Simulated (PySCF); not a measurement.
**Run report: C4H6N2S, excited-state calculation**

The run: excited-state calculation of C4H6N2S (2,5-dimethyl-1,3,4-thiadiazole). Method and program: TDDFT CAM-B3LYP/def2-SVPD, vertical, gas phase, core orbitals frozen in the response (PySCF 2.14.0).

The geometry comes from this level: GFN2-xTB, normal-mode sample at 300 K. It belongs to a series of runs on one base structure; here: normal-mode sample 0 at 300 K.

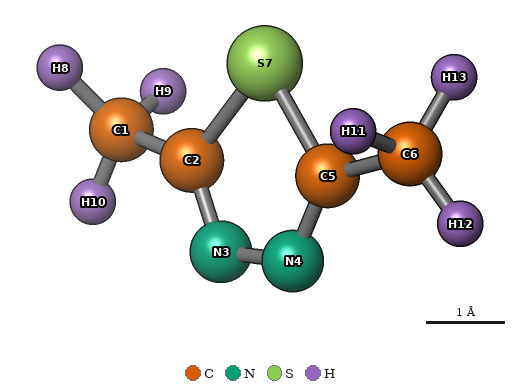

Figure 1. The structure as given in the input (ball-and-stick view, seen at a tilt; atoms are numbered from 1 in the order of the input). Bond lengths as drawn: C–C 1.52 Å, C–H 1.06 to 1.19 Å, C–N 1.26 Å, C–S 1.80 to 1.82 Å and N–N 1.33 Å.

Input
```
{"job": {"kind": "uv", "xc": "CAM-B3LYP", "basis": "def2-SVPD", "nstates": 5, "ntriplets": 2}, "charge": 0, "multiplicity": 1}
C     -2.682729     0.016027     0.403755
C     -1.204996    -0.070587     0.070586
N     -0.687415     0.189581    -1.052364
N      0.641640     0.212320    -1.099000
C      1.209629     0.058438     0.018730
C      2.688109     0.042696     0.381106
S      0.025678    -0.216728     1.378301
H     -3.119944    -0.813806     1.060768
H     -2.930312     0.881587     1.029475
H     -3.142473     0.142252    -0.538805
H      2.790316    -1.112598     0.499625
H      3.323648     0.504387    -0.423268
H      2.781204     0.523612     1.462611
```

The first line tells a small driver script what to run in PySCF; the rest is the geometry in Å.

Machine: 1 CPU thread, shared host.

Run as:
```bash
OMP_NUM_THREADS=1 python <driver script> task.json out
```

What the program printed
```
coarse grid: 11816 points
cycle   1  E = -663.1173674439  dE =  1.106e+00  |g| = 4.314e-01  |ddm| = 5.638e+00
cycle   2  E = -663.0978228166  dE =  1.954e-02  |g| = 5.753e-01  |ddm| = 2.009e+00
cycle   3  E = -663.1663452838  dE = -6.852e-02  |g| = 9.282e-02  |ddm| = 1.172e+00
cycle   4  E = -663.1679236174  dE = -1.578e-03  |g| = 4.687e-02  |ddm| = 2.586e-01
cycle   5  E = -663.1685233232  dE = -5.997e-04  |g| = 9.991e-03  |ddm| = 1.242e-01
cycle   6  E = -663.1685566420  dE = -3.332e-05  |g| = 2.733e-03  |ddm| = 2.561e-02
cycle   7  E = -663.1685598137  dE = -3.172e-06  |g| = 1.204e-03  |ddm| = 8.917e-03
final grid: 110800 points
cycle   8  E = -663.2506141976  dE = -2.289e-05  |g| = 2.816e-03  |ddm| = 5.567e-02
cycle   9  E = -663.2506136709  dE =  5.267e-07  |g| = 3.260e-03  |ddm| = 1.355e-02
cycle  10  E = -663.2506162087  dE = -2.538e-06  |g| = 6.391e-04  |ddm| = 7.041e-03
cycle  11  E = -663.2506163047  dE = -9.595e-08  |g| = 2.045e-04  |ddm| = 1.579e-03
cycle  12  E = -663.2506163144  dE = -9.709e-09  |g| = 7.274e-05  |ddm| = 4.567e-04
cycle  13  E = -663.2506163158  dE = -1.437e-09  |g| = 1.913e-05  |ddm| = 1.431e-04
cycle  14  E = -663.2506163160  dE = -1.605e-10  |g| = 7.399e-06  |ddm| = 5.131e-05
```

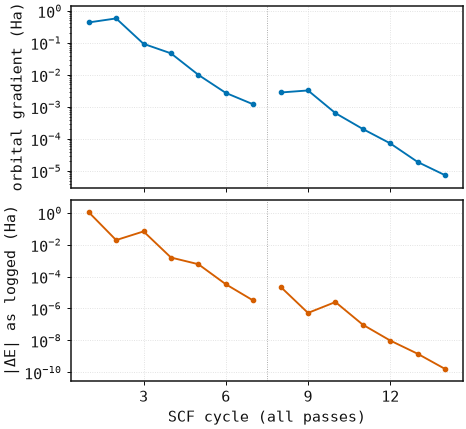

Figure 2. Convergence of the self-consistent field: orbital gradient and size of the energy change against the SCF cycle. The dotted line marks the change from a coarse to the final integration grid. The first 7 cycles use a coarse grid, the final grid takes over at cycle 8, and the field converges after 14 cycles in all.

```
converged SCF energy = -663.2506163160

Static polarisability (au): isotropic 81.154, principal 56.260 82.936 104.264

Singlet excitations
state   eV       nm        f      main configurations
  1   4.7694    260.0   0.00007   H->L 0.96
  2   5.7710    214.8   0.00887   H-2->L 0.47, H->L+1 0.21, H-1->L 0.14
  3   5.9888    207.0   0.12157   H-1->L 0.75, H-2->L 0.12
  4   6.0249    205.8   0.00151   H-3->L 0.83
  5   6.0509    204.9   0.00407   H-2->L+1 0.56, H-1->L+1 0.20

Triplet excitations (Tamm-Dancoff, eV): 4.2010 4.3161
```

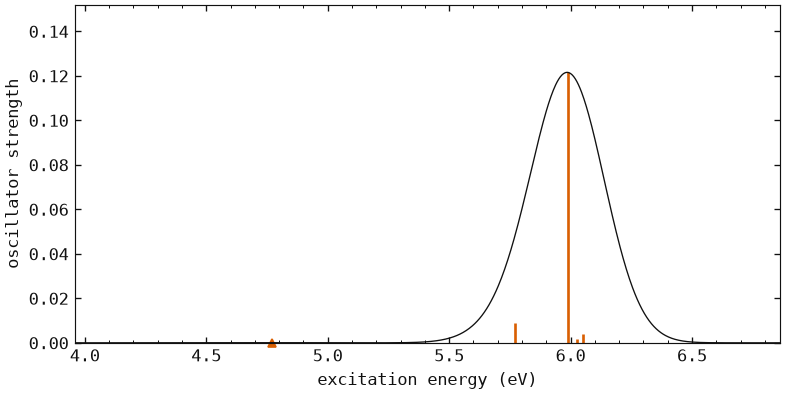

Figure 3. Computed excitations as sticks (degenerate states added up, dark ones marked on the axis), with a Gaussian envelope of 0.35 eV full width at half maximum, scaled to the tallest. Of the 5 states the lowest lies at 4.77 eV (f = 0.000); the strongest line is at 5.99 eV, or 207 nm (f = 0.122).

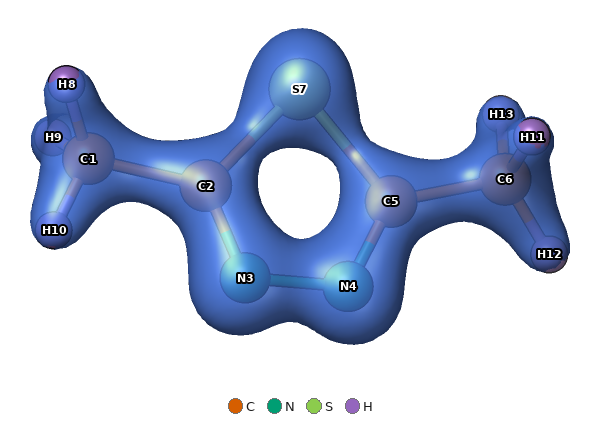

Figure 4. Isosurface of the electron density at 1 e/Å³ (blue), seen at a tilt. At this value the surface is in one piece. On the grid the lowest density along these lines, outside the cores, is 2.7 e/Å³ (C–N, 1.26 Å), 2.6 e/Å³ (N–N, 1.33 Å), 1.7 e/Å³ (C–C, 1.52 Å) and 1.3 e/Å³ (C–S, 1.80 Å).

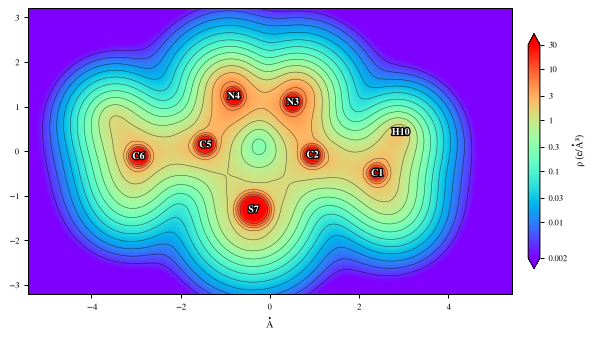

Figure 5. Electron density on the plane of atoms C6, C5 and S7. Atoms in the plane: C, N, S and H. C–N (1.26 Å): ρ is about 2.9 e/Å³ halfway. N–N (1.33 Å): ρ is about 2.6 e/Å³ halfway. C–C (1.52 Å): ρ is about 1.7 e/Å³ halfway. C–S (1.80 Å): ρ is about 1.3 e/Å³ halfway.

Summary

```csv
quantity,value
outcome,converged
total energy,−663.250616 hartree
HOMO,−8.74 eV
LUMO,0.01 eV
dipole moment,2.99 D
mean polarisability,81.15 a.u.
lowest singlet excitation,4.77 eV
wall time,59 s
peak memory,0.9 GiB
```

Hardware: one thread of Arm Neoverse N1. The machine was shared with other jobs.
